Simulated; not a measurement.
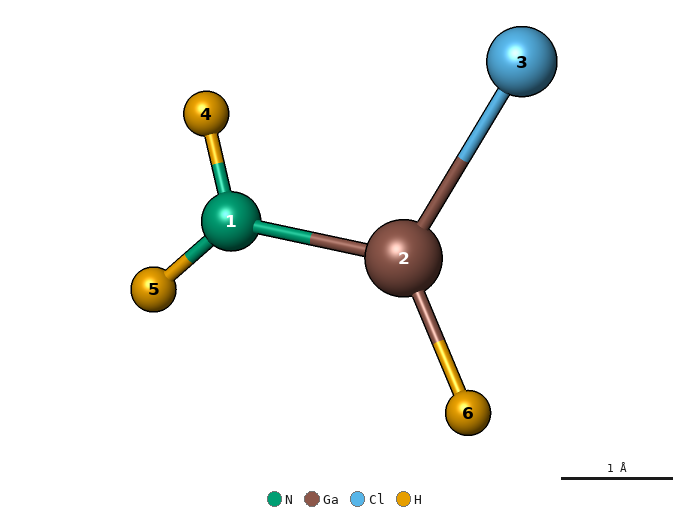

(Drawn from a calculation with the program.)

Geometry: moved along internal coordinates away from the minimum.

Q: Describe the coordination of atom 2.

A: Ga2 has 3 neighbours (N1 at 1.80, Cl3 at 2.15, H6 at 1.55 Å); the arrangement is trigonal planar.

Q: How are the neighbours of atom 1 arranged?

A: N1 has 3 neighbours (Ga2 at 1.80, H4 at 1.01, H5 at 1.01 Å); the arrangement is trigonal planar.

Time and hardware: the run behind this (6 atoms in its input) took 1.5 s of wall time on 2 threads (processor not recorded). The program was a development build.
